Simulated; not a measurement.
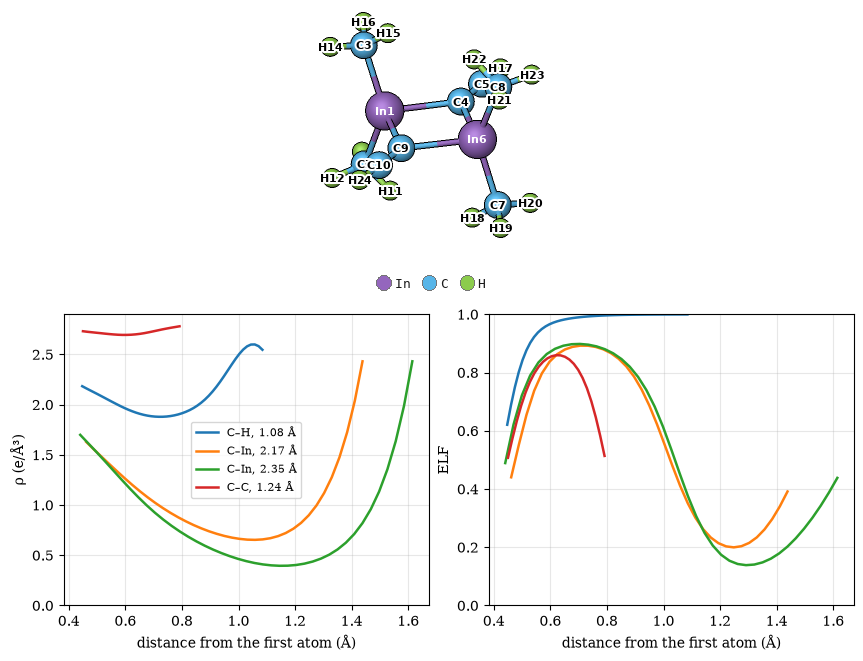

C₈H₁₄In₂. Electron density and electron localisation function along straight lines between neighbouring atoms. The curves leave out the atomic cores. The structure is drawn too.

Geometry: PBE-D4/def2-SVP; core potentials replace the inner electrons of In.

Level of theory: RKS PBE0-D4/def2-TZVP.

Input file:

```
crystal:
  periodic: [false, false, false]
  atoms:
    - {symbol: In, position_ang: [-0.924300, 1.270715, 0.472493]}
    - {symbol: C, position_ang: [-1.241989, 1.163287, 2.617344]}
    - {symbol: C, position_ang: [-1.432008, 2.499173, -1.243686]}
    - {symbol: C, position_ang: [-1.385636, -0.916011, -0.264967]}
    - {symbol: C, position_ang: [-2.425723, -1.567581, -0.450663]}
    - {symbol: In, position_ang: [0.925805, -1.272575, -0.472624]}
    - {symbol: C, position_ang: [1.412745, -2.492289, 1.256644]}
    - {symbol: C, position_ang: [1.273920, -1.194111, -2.614380]}
    - {symbol: C, position_ang: [1.388579, 0.918059, 0.242956]}
    - {symbol: C, position_ang: [2.405450, 1.605789, 0.426904]}
    - {symbol: H, position_ang: [-0.758033, 0.242602, 2.994501]}
    - {symbol: H, position_ang: [-0.790725, 2.043932, 3.113536]}
    - {symbol: H, position_ang: [-2.324886, 1.127154, 2.844070]}
    - {symbol: H, position_ang: [-1.063536, 3.532845, -1.098308]}
    - {symbol: H, position_ang: [-0.951348, 2.061352, -2.138858]}
    - {symbol: H, position_ang: [-2.529365, 2.515996, -1.388367]}
    - {symbol: H, position_ang: [-3.334671, -2.136086, -0.613315]}
    - {symbol: H, position_ang: [0.986186, -2.008652, 2.155679]}
    - {symbol: H, position_ang: [2.510655, -2.574844, 1.371434]}
    - {symbol: H, position_ang: [0.977368, -3.503781, 1.143620]}
    - {symbol: H, position_ang: [2.358111, -1.110142, -2.821585]}
    - {symbol: H, position_ang: [0.753896, -0.305804, -3.020011]}
    - {symbol: H, position_ang: [0.875759, -2.105458, -3.100526]}
    - {symbol: H, position_ang: [3.293756, 2.206439, 0.588099]}
basis:
  gaussian: {orbitals: def2-TZVP, fitting: {mean_field: def2-universal-jkfit}, initial_orbitals: start.molden}
hamiltonian: {xc: pbe0, dispersion: d4}
scf: {omitted_lower_state_checks: [starts]}
output: {orbitals: {seedname: orbitals}}
```

Command:

```sh
dft run in.yaml --threads 2 --pin off --events-out ev --progress --plain --max-ram 22528MiB --backend cuda --devices 0, --max-vram 18GiB
```

What can be read from the curves?

Answer. C–H (1.08 Å): ρ is about 2 e/Å³ halfway; the ELF climbs to about 1 towards the hydrogen, as it does in any bond to H: an ordinary covalent bond to hydrogen.
C–In (2.17 Å): ρ at the midpoint is about 0.66 e/Å³; the ELF peaks at about 0.90 in the valence shell of C, 0.7 Å from its nucleus, and drops to about 0.20 between the two atoms.
C–In (2.35 Å): the density is about 0.4 e/Å³ at the midpoint; the ELF peaks at about 0.90 in the valence shell of C, 0.7 Å from its nucleus, and drops to about 0.15 between the two atoms.
C–C (1.24 Å): ρ at the midpoint is about 2.7 e/Å³; the ELF peaks at about 0.85 between the atoms (a multiple bond).

Run time: the PBE0-D4/def2-TZVP single point behind this (24 atoms in its input) took 2.9 s on one NVIDIA H100 GPU, with 2 threads of AMD EPYC 7R13. The host and GPU were shared with other jobs. The program was a development build.
